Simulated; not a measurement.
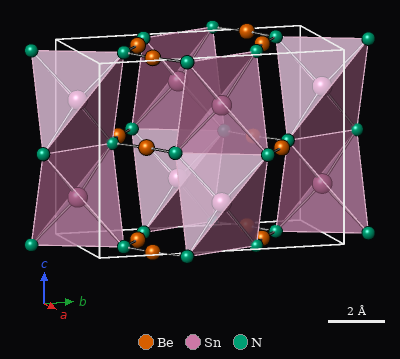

This is the input geometry for a relaxation of solid Be$_{2}$SnN$_{2}$ (built on the K2SiP2-72 type type). A polyhedral model of the conventional cell (2 times the calculation's cell), seen slightly off an axis. Lengths and directions refer to the drawn axes.

Method: DFT, r2SCAN+rVV10, plane waves, PAW.

Input
```yaml
crystal:
  lattice:
    - [-2.6022434, 4.6475318381, 3.5768929931]
    - [2.6022434, -4.6475318381, 3.5768929931]
    - [2.6022434, 4.6475318381, -3.5768929931]
  atoms:
    - { symbol: Be, position: [0.2364661226, -0.1019378874, 0.1345282352] }
    - { symbol: Be, position: [0.7635338774, 1.1019378874, 0.8654717648] }
    - { symbol: Be, position: [0.2635338774, 0.3980621126, -0.33840401] }
    - { symbol: Be, position: [0.7364661226, 0.6019378874, 1.33840401] }
    - { symbol: Sn, position: [0.25, 0.75, 0.5] }
    - { symbol: Sn, position: [0.75, 0.25, 0.5] }
    - { symbol: "N", position: [0.6653312661, 0.8650939677, 0.5304252338] }
    - { symbol: "N", position: [0.8346687339, 0.3650939677, 0.1997627016] }
    - { symbol: "N", position: [0.1653312661, 0.6349060323, 0.8002372984] }
    - { symbol: "N", position: [0.3346687339, 0.1349060323, 0.4695747662] }
kpoints:
  mp_grid: { grid: [6, 6, 6] }
hamiltonian:
  xc: r2scan
  dispersion: rvv10
scf:
  occupations: { method: fermi_dirac, width: 0.03 }
relax:
  f_tol: 0.01
  cell: {}
  max_steps: 120
```

Run as
```bash
dft run input.yaml --threads 4 --pin off --max-ram 4608MiB --backend cpu --events-out ev --progress --plain --runs-dir out
```

> What does the optimiser find from here?

The largest moves relative to the cell, 0.017 Å, are those of N7, N8, N9 and N10. N8 goes roughly along [3 −1 0]. Largest moves by element: N 0.017 Å, Be 0.014 Å. Sn stays in place. The drawn cell changes as follows: a 5.204 → 5.184 Å (−0.4 %), b 9.295 → 9.309 Å (+0.2 %), c 7.154 → 7.195 Å (+0.6 %); the volume changes by +0.3 %. Near-neighbour distances that change, for instance: Sn5–N10 2.460 → 2.467 Å, Be1–N10 1.534 → 1.527 Å, Be1–N9 1.521 → 1.515 Å. The space group stays Ibam (No. 72). After 3 accepted moves (4 points after the start) the energy has fallen by 0.6 meV per atom. The largest force component goes from 0.18 to 0.0015 eV/Å. Pressure: −0.25 GPa at the start and 0.00 GPa at the end. The SCF was repeated once at an unchanged geometry on a basis and grid sized afresh for the cell, which shifted the energy by less than 0.05 meV per atom at most. Cost: 53 s on 4 threads of Arm Neoverse V2, on a shared host, peak memory 1.4 GiB.

Step by step:

```tsv
step	E − E(0), meV/atom	largest force component, eV/Å	pressure, GPa	volume, Å³/atom	note
0	0.00	0.1824	-0.25	17.304	
1	-0.48	0.0453	-0.44	17.465	
2	-0.63	0.0059	-0.05	17.372	
3	-0.64	0.0015	0.00	17.362	
4	-0.64	0.0015	0.00	17.362	same geometry, new basis
```

The structure at the end:

```xyz
10
Lattice="-2.5920 4.6547 3.5975 2.5920 -4.6547 3.5975 2.5920 4.6547 -3.5975" Properties=species:S:1:pos:R:3 pbc="T T T"
Be    2.0493   -2.4561    3.5975
Be    0.5427    7.1108    0.0000
Be    2.0493    2.4561    0.0000
Be    0.5427    2.1986    3.5975
Sn    2.5920    0.0000    1.7988
Sn    0.0000    4.6547    1.7988
N     1.9092    1.5443    3.5975
N    -0.6828    3.1104    3.5975
N     3.2748    1.5443    0.0000
N     0.6828    3.1104    0.0000
```
